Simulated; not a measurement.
# Nudged elastic band of BSiH$_{5}$ClF (part 2 of 2)

Continued. System: BSiH$_{5}$ClF. Method: RHF/def2-SVP. The run did not end well. One setting was made poor on purpose. It belongs to a series of runs on one base structure; here: band between the two ends.

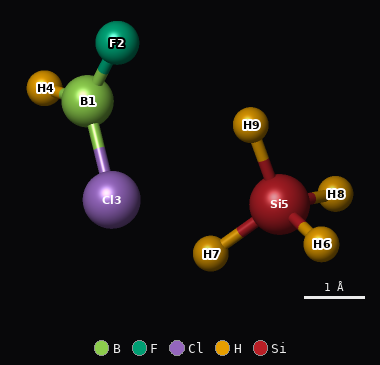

Figure 1. The starting structure (ball-and-stick view, seen at a tilt; atoms are numbered from 1 in the order of the input).

### The last band as extended XYZ (Å, eV, eV/Å)
```
9
Properties=species:S:1:pos:R:3:forces:R:3 image=0 energy=-23815.75226
B    -0.0201   -1.1661   -0.2596    0.0014  -0.0114  -0.0183
F    -0.1441   -1.9691    0.7565    0.0014   0.0111  -0.0044
Cl    1.5722   -0.5339   -0.6482    0.0083   0.0026   0.0106
H    -0.9658   -0.8718   -0.9167   -0.0101  -0.0018   0.0135
Si    0.5252    3.0520    1.2369   -0.0043   0.0023  -0.0016
H     1.9137    2.8159    1.6885    0.0167  -0.0049   0.0040
H     0.5081    3.3011   -0.2221   -0.0011   0.0023  -0.0076
H    -0.0354    4.2246    1.9459   -0.0027   0.0126   0.0039
H    -0.3025    1.8612    1.5412   -0.0097  -0.0127  -0.0003
9
Properties=species:S:1:pos:R:3:forces:R:3 image=1 energy=-23815.74410
B    -0.0052   -0.9198   -0.1907    0.0019  -0.0119  -0.0043
F    -0.1196   -1.5437    0.9449   -0.0001  -0.0112  -0.0038
Cl    1.5986   -0.4530   -0.7386    0.0059  -0.0212  -0.0089
H    -0.9666   -0.6768   -0.8458    0.0009  -0.0039  -0.0010
Si    0.5133    2.8650    1.1897   -0.0020   0.0092   0.0038
H     1.8892    2.7114    1.7117    0.0003  -0.0005  -0.0019
H     0.5525    3.1221   -0.2675   -0.0014   0.0144   0.0041
H    -0.1610    3.9894    1.8769    0.0004   0.0139   0.0027
H    -0.2500    1.6194    1.4419   -0.0060   0.0112   0.0093
9
Properties=species:S:1:pos:R:3:forces:R:3 image=2 energy=-23815.67579
B     0.0152   -0.6653   -0.0962    0.0034  -0.0842  -0.0334
F    -0.0522   -1.2356    1.0718   -0.0001  -0.0936  -0.0395
Cl    1.6014   -0.3815   -0.8061    0.0087  -0.0621  -0.0135
H    -0.9728   -0.3636   -0.6829    0.0024  -0.0294  -0.0056
Si    0.4999    2.6820    1.1248   -0.0063   0.0517   0.0251
H     1.8347    2.6214    1.7584    0.0070   0.0315   0.0022
H     0.6348    2.9500   -0.3242   -0.0124   0.0365   0.0215
H    -0.3319    3.7244    1.7611    0.0190   0.0875   0.0176
H    -0.1778    1.3820    1.3159   -0.0216   0.0621   0.0256
9
Properties=species:S:1:pos:R:3:forces:R:3 image=3 energy=-23815.32320
B     0.0506   -0.3579    0.0457   -0.0553  -0.5356  -0.1461
F    -0.0260   -1.0363    1.1642    0.0082  -0.2747  -0.2136
Cl    1.6273   -0.2340   -0.7589    0.0064  -0.0907   0.0557
H    -0.9232    0.0142   -0.5221   -0.0240  -0.1161  -0.0199
Si    0.4828    2.4847    1.0194   -0.0318   0.1814   0.1841
H     1.7777    2.4884    1.7242    0.0564   0.1152   0.0338
H     0.6709    2.8036   -0.4150   -0.1036  -0.1029   0.1221
H    -0.4925    3.4050    1.6214    0.0044   0.2984   0.0985
H    -0.1163    1.1463    1.2437    0.1393   0.5250  -0.1145
9
Properties=species:S:1:pos:R:3:forces:R:3 image=4 energy=-23813.01116
B     0.1121    0.0898    0.1651   -0.7827  -2.5151   1.6415
F    -0.1145   -0.8005    1.3102    0.3186  -0.6482  -1.7939
Cl    1.7099   -0.1285   -0.6726   -0.1686   0.2452   0.5039
H    -0.8186    0.2042   -0.5692   -0.0515   0.2212   0.0252
Si    0.4873    2.3059    0.8738   -0.3446  -0.1896   0.6842
H     1.7764    2.4260    1.5771   -0.0317  -0.1674   0.0100
H     0.6243    2.7830   -0.5384   -0.2456  -0.5622   0.4155
H    -0.5410    3.1063    1.5399   -0.2190   0.1734   0.1387
H    -0.1846    0.7276    1.4366    1.5251   3.4428  -1.6252
9
Properties=species:S:1:pos:R:3:forces:R:3 image=5 energy=-23813.01719
B     0.2362    0.4654   -0.0738    0.1810   0.5747  -0.4175
F    -0.1353   -0.6841    1.6349   -0.2222   0.4278   0.3869
Cl    1.7429   -0.1811   -0.7362    0.0549  -0.2267  -0.0852
H    -0.8031    0.1314   -0.5430    0.0021  -0.0969  -0.0898
Si    0.5246    2.3401    0.7352    0.0510  -0.0281  -0.2767
H     1.7823    2.4885    1.5076    0.0015  -0.0600  -0.1247
H     0.6184    2.8995   -0.6313    0.1340   0.5473   0.0184
H    -0.5353    3.0584    1.4980   -0.0868  -0.2651  -0.0853
H    -0.3792    0.1957    1.7311   -0.1156  -0.8731   0.6739
9
Properties=species:S:1:pos:R:3:forces:R:3 image=6 energy=-23813.55772
B     0.1747    0.5100   -0.2521    0.0214   0.0562  -0.1183
F    -0.0416   -0.6088    1.8228    0.0023  -0.0156   0.0935
Cl    1.6310   -0.2770   -0.8821   -0.0166  -0.0674  -0.0658
H    -0.8796    0.0430   -0.5498    0.0077   0.0177  -0.0567
Si    0.4940    2.3556    0.5680    0.0251   0.0360  -0.1188
H     1.6372    2.3289    1.5189    0.0049  -0.0261  -0.0532
H     0.8205    3.1850   -0.6083    0.0836   0.2730  -0.0179
H    -0.6469    2.9755    1.2984   -0.0468  -0.1452  -0.0562
H    -0.1380    0.2017    2.2067   -0.0815  -0.1285   0.3933
9
Properties=species:S:1:pos:R:3:forces:R:3 image=7 energy=-23813.74154
B     0.1111    0.5458   -0.3856    0.0118   0.0323  -0.0607
F    -0.1405   -0.4413    1.9236   -0.0826   0.0711   0.0444
Cl    1.5450   -0.3951   -0.8323   -0.0008  -0.0001  -0.0786
H    -0.9453    0.1075   -0.7223    0.0054   0.0238  -0.0190
Si    0.4288    2.3564    0.5072   -0.0027   0.0025  -0.0242
H     1.4871    2.1782    1.5430   -0.0156   0.0047   0.0074
H     0.9097    3.3471   -0.4848    0.0265   0.0251  -0.0170
H    -0.7635    2.9136    1.1942   -0.0370  -0.0498  -0.0391
H     0.4189    0.1017    2.3795    0.0950  -0.1096   0.1869
9
Properties=species:S:1:pos:R:3:forces:R:3 image=8 energy=-23813.72409
B     0.1388    0.5517   -0.4994   -0.0281   0.0269  -0.0261
F    -0.4131   -0.0598    2.2824    0.7311   0.0053  -0.0639
Cl    1.5662   -0.3148   -1.0904   -0.0226  -0.0167   0.0322
H    -0.9103    0.0290   -0.7123   -0.0419   0.0656  -0.0671
Si    0.4510    2.3017    0.5084   -0.0055   0.0108  -0.0284
H     1.4836    2.0050    1.5423   -0.0250   0.0727   0.0147
H     0.9972    3.3452   -0.3929    0.0319  -0.0110  -0.0428
H    -0.7583    2.8389    1.1719   -0.0025  -0.0250  -0.0129
H     0.4960    0.0170    2.3124   -0.6373  -0.1288   0.1942
9
Properties=species:S:1:pos:R:3:forces:R:3 image=9 energy=-23813.79035
B     0.1441    0.6173   -0.4501   -0.0133   0.0182  -0.0040
F    -0.3429   -0.0846    2.1715    0.0187  -0.0534  -0.0565
Cl    1.5543   -0.4010   -0.8156   -0.0184  -0.0200   0.0388
H    -0.9066    0.1736   -0.7977   -0.0230   0.0728  -0.0591
Si    0.4524    2.3834    0.5240   -0.0005   0.0114  -0.0040
H     1.5093    2.1662    1.5448   -0.0052   0.0543   0.0111
H     0.9345    3.4279   -0.4167   -0.0017  -0.0185  -0.0426
H    -0.7782    2.8788    1.1825   -0.0016   0.0092  -0.0035
H     0.4842   -0.4477    2.1798    0.0450  -0.0740   0.1198
9
Properties=species:S:1:pos:R:3:forces:R:3 image=10 energy=-23813.83477
B     0.1528    0.6756   -0.3865    0.0067  -0.0047   0.0004
F    -0.2932   -0.2764    2.1269    0.0269  -0.0229   0.0008
Cl    1.4998   -0.4671   -0.6064   -0.0027   0.0025  -0.0004
H    -0.8908    0.3326   -0.8531   -0.0014   0.0013   0.0012
Si    0.4768    2.4750    0.5136    0.0002   0.0001   0.0018
H     1.5646    2.3800    1.5177    0.0000   0.0008  -0.0004
H     0.8840    3.4614   -0.5233   -0.0004   0.0003  -0.0021
H    -0.7544    2.9755    1.1712   -0.0005   0.0001   0.0006
H     0.4115   -0.8427    2.1623   -0.0287   0.0225  -0.0019
```

The run was set up as follows.

### Input
```yaml
crystal:
  periodic: [false, false, false]
  atoms:
    - { symbol: B, position_ang: [-0.020146, -1.166053, -0.25956] }
    - { symbol: F, position_ang: [-0.144064, -1.969127, 0.756497] }
    - { symbol: Cl, position_ang: [1.572205, -0.533904, -0.648176] }
    - { symbol: H, position_ang: [-0.965787, -0.871822, -0.916703] }
    - { symbol: Si, position_ang: [0.52516, 3.051992, 1.236881] }
    - { symbol: H, position_ang: [1.91374, 2.815894, 1.688549] }
    - { symbol: H, position_ang: [0.508123, 3.301118, -0.222094] }
    - { symbol: H, position_ang: [-0.035416, 4.224593, 1.94594] }
    - { symbol: H, position_ang: [-0.302514, 1.861209, 1.541167] }
basis:
  gaussian: { orbitals: def2-SVP }
hamiltonian:
  xc: hf
neb:
  order_check: false
  images: 9
  f_tol: 0.03
  max_iterations: 60
  max_displacement: 0.5
  optimiser: lbfgs
  final_atoms:
    - { symbol: B, position_ang: [0.15284038, 0.67558469, -0.38646044] }
    - { symbol: F, position_ang: [-0.29317104, -0.27636845, 2.12693116] }
    - { symbol: Cl, position_ang: [1.49978399, -0.46714321, -0.60637843] }
    - { symbol: H, position_ang: [-0.8907717, 0.33264651, -0.85312711] }
    - { symbol: Si, position_ang: [0.47682997, 2.47500508, 0.5136292] }
    - { symbol: H, position_ang: [1.56461016, 2.37998191, 1.51768887] }
    - { symbol: H, position_ang: [0.88400857, 3.4613802, -0.52327548] }
    - { symbol: H, position_ang: [-0.75435423, 2.97552983, 1.1711925] }
    - { symbol: H, position_ang: [0.41152489, -0.84271656, 2.16230073] }
  initial_path:
    images:
      - { positions_ang: [[-0.020146, -1.166053, -0.25956], [-0.144064, -1.969127, 0.756497], [1.572205, -0.533904, -0.648176], [-0.965787, -0.871822, -0.916703], [0.52516, 3.051992, 1.236881], [1.91374, 2.815894, 1.688549], [0.508123, 3.301118, -0.222094], [-0.035416, 4.224593, 1.94594], [-0.302514, 1.861209, 1.541167]] }
      - { positions_ang: [[-0.01265725, -0.9328996, -0.20952107], [-0.11726578, -1.57648399, 0.93727778], [1.58638162, -0.42442901, -0.70110067], [-0.97328745, -0.69847324, -0.85760123], [0.51445972, 2.85779998, 1.13244369], [1.84093682, 2.65881399, 1.69042538], [0.5828736, 3.22310702, -0.26052402], [-0.17263664, 3.91047528, 1.82292304], [-0.19750364, 1.69598957, 1.5681781]] }
      - { positions_ang: [[-0.0051685, -0.69974621, -0.15948213], [-0.09046757, -1.18384098, 1.11805855], [1.60055824, -0.31495402, -0.75402535], [-0.98078789, -0.52512447, -0.79849946], [0.50375945, 2.66360796, 1.02800637], [1.76813365, 2.50173397, 1.69230176], [0.6576242, 3.14509604, -0.29895403], [-0.30985729, 3.59635756, 1.69990608], [-0.09249329, 1.53077014, 1.59518921]] }
      - { positions_ang: [[0.00232025, -0.46659281, -0.1094432], [-0.06366935, -0.79119797, 1.29883933], [1.61473487, -0.20547903, -0.80695002], [-0.98828834, -0.35177571, -0.73939769], [0.49305917, 2.46941595, 0.92356906], [1.69533047, 2.34465396, 1.69417814], [0.7323748, 3.06708506, -0.33738405], [-0.44707793, 3.28223984, 1.57688912], [0.01251707, 1.36555071, 1.62220031]] }
      - { positions_ang: [[0.009809, -0.23343941, -0.05940426], [-0.03687114, -0.39855495, 1.47962011], [1.62891149, -0.09600404, -0.85987469], [-0.99578878, -0.17842695, -0.68029592], [0.48235889, 2.27522393, 0.81913174], [1.6225273, 2.18757394, 1.69605452], [0.8071254, 2.98907409, -0.37581407], [-0.58429858, 2.96812212, 1.45387216], [0.11752742, 1.20033128, 1.64921142]] }
      - { positions_ang: [[0.01729775, -0.00028601, -0.00936533], [-0.01007292, -0.00591194, 1.66040088], [1.64308811, 0.01347096, -0.91279937], [-1.00328923, -0.00507819, -0.62119415], [0.47165861, 2.08103191, 0.71469443], [1.54972412, 2.03049393, 1.69793091], [0.881876, 2.91106311, -0.41424409], [-0.72151922, 2.6540044, 1.33085519], [0.22253778, 1.03511185, 1.67622252]] }
      - { positions_ang: [[0.04440627, 0.13488813, -0.08478435], [-0.06669255, -0.06000324, 1.75370694], [1.61442729, -0.08265188, -0.85151518], [-0.98078572, 0.06246675, -0.66758075], [0.47269288, 2.15982654, 0.67448138], [1.55270133, 2.10039152, 1.6618825], [0.88230252, 3.02112653, -0.43605036], [-0.72808623, 2.71830948, 1.29892266], [0.2603352, 0.65954616, 1.77343816]] }
      - { positions_ang: [[0.0715148, 0.27006227, -0.16020337], [-0.12331217, -0.11409454, 1.847013], [1.58576646, -0.17877471, -0.79023099], [-0.95828221, 0.13001169, -0.71396734], [0.47372716, 2.23862118, 0.63426834], [1.55567854, 2.17028912, 1.62583409], [0.88272903, 3.13118994, -0.45785664], [-0.73465323, 2.78261457, 1.26699012], [0.29813262, 0.28398048, 1.87065381]] }
      - { positions_ang: [[0.09862333, 0.40523641, -0.23562239], [-0.1799318, -0.16818584, 1.94031905], [1.55710564, -0.27489755, -0.72894681], [-0.93577871, 0.19755663, -0.76035393], [0.47476143, 2.31741581, 0.59405529], [1.55865575, 2.24018672, 1.58978568], [0.88315555, 3.24125336, -0.47966292], [-0.74122023, 2.84691966, 1.23505758], [0.33593004, -0.0915852, 1.96786945]] }
      - { positions_ang: [[0.12573186, 0.54041055, -0.31104141], [-0.23655142, -0.22227714, 2.03362511], [1.52844481, -0.37102038, -0.66766262], [-0.9132752, 0.26510157, -0.80674052], [0.4757957, 2.39621045, 0.55384225], [1.56163296, 2.31008431, 1.55373727], [0.88358206, 3.35131678, -0.5014692], [-0.74778723, 2.91122474, 1.20312504], [0.37372747, -0.46715088, 2.06508509]] }
      - { positions_ang: [[0.15284038, 0.67558469, -0.38646044], [-0.29317104, -0.27636845, 2.12693116], [1.49978399, -0.46714321, -0.60637843], [-0.8907717, 0.33264651, -0.85312711], [0.47682997, 2.47500508, 0.5136292], [1.56461016, 2.37998191, 1.51768887], [0.88400857, 3.4613802, -0.52327548], [-0.75435423, 2.97552983, 1.1711925], [0.41152489, -0.84271656, 2.16230073]] }
```

Launched with:
```bash
dft run input.yaml --threads 1 --pin off --max-ram 2048MiB --backend cpu --events-out ev --progress --plain --runs-dir out
```

### Outcome

| quantity | value |
| --- | --- |
| outcome | not converged |
| highest image above the start (band not converged) | 2.741 eV |
| highest image above the end | 0.824 eV |
| hardware | 1 thread of Arm Neoverse V1, 24 GiB of memory available, shared host |
| wall time | 12 min |
| peak memory | 0.16 GiB |

### Diagnosis

The run did not converge: “NEB band did not converge after 60 iterations: max|band force component| = 7.40e-1 eV/Å (threshold 3.0e-2); raise `neb.max_iterations` in a new run, which can start from the last band evaluated (`neb.initial_path`, with `crystal.atoms` and `neb.final_atoms` set to its first and last images), add images, or start from endpoints closer to local minima …” Its last values aren't those of a finished run. A deliberately poor setting: step length.
